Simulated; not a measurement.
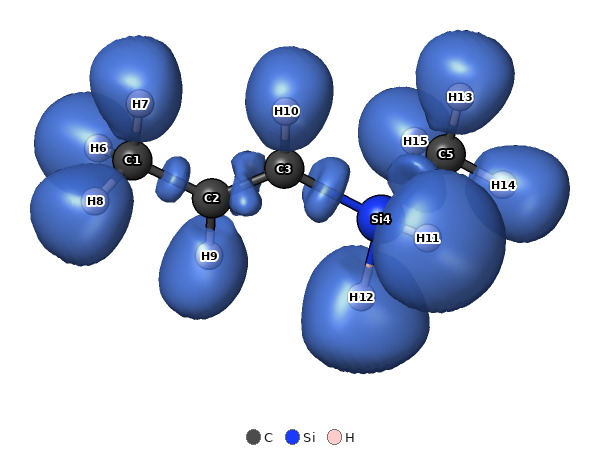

The picture shows: C₄H₁₀Si (SMILES CC=C[SiH2]C). Isosurface of the electron localisation function at 0.85 (blue), seen at a tilt. Only the valence region is drawn (cores and ρ < 0.01 e/Å³ removed).

Geometry: PBE0-D4/def2-TZVP.

The calculation used RKS PBE0-D4/def2-TZVPP.

| atom | x (Å) | y (Å) | z (Å) |
| --- | --- | --- | --- |
| C | -1.9551 | 1.1743 | 1.5924 |
| C | -1.3060 | 0.4134 | 0.4883 |
| C | -0.1224 | -0.1966 | 0.5531 |
| Si | 0.6300 | -1.1214 | -0.8691 |
| C | 2.2637 | -0.3765 | -1.4009 |
| H | -2.1412 | 2.2110 | 1.2935 |
| H | -1.3394 | 1.1787 | 2.4935 |
| H | -2.9306 | 0.7437 | 1.8407 |
| H | -1.8707 | 0.3651 | -0.4434 |
| H | 0.4239 | -0.1367 | 1.4962 |
| H | 0.8594 | -2.5458 | -0.4886 |
| H | -0.3432 | -1.0932 | -1.9981 |
| H | 2.9798 | -0.3836 | -0.5752 |
| H | 2.6993 | -0.9415 | -2.2284 |
| H | 2.1306 | 0.6583 | -1.7245 |

Identify the bonds, lone pairs and shells in this picture.

The surface consists of two regions between bonded C–C atoms (shared pairs), two regions between bonded C–Si atoms (shared pairs) and ten regions around hydrogen nuclei.

Values along some short contacts:
C–C (1.33 Å): the ELF peaks at about 0.95 between the atoms: a short, multiple covalent bond. C–Si (1.86 Å): the ELF peaks at about 0.95 between the atoms (localised, covalent bonding).

Run time: the PBE0-D4/def2-TZVPP single point behind this (15 atoms in its input) needed 5.5 s of wall time on 4 threads of Intel Xeon Platinum 8375C. Command: `dft run in.yaml --threads 4 --pin off --events-out ev --progress --plain --max-ram 10444MiB`. The host was shared with other jobs. The program was a development build.
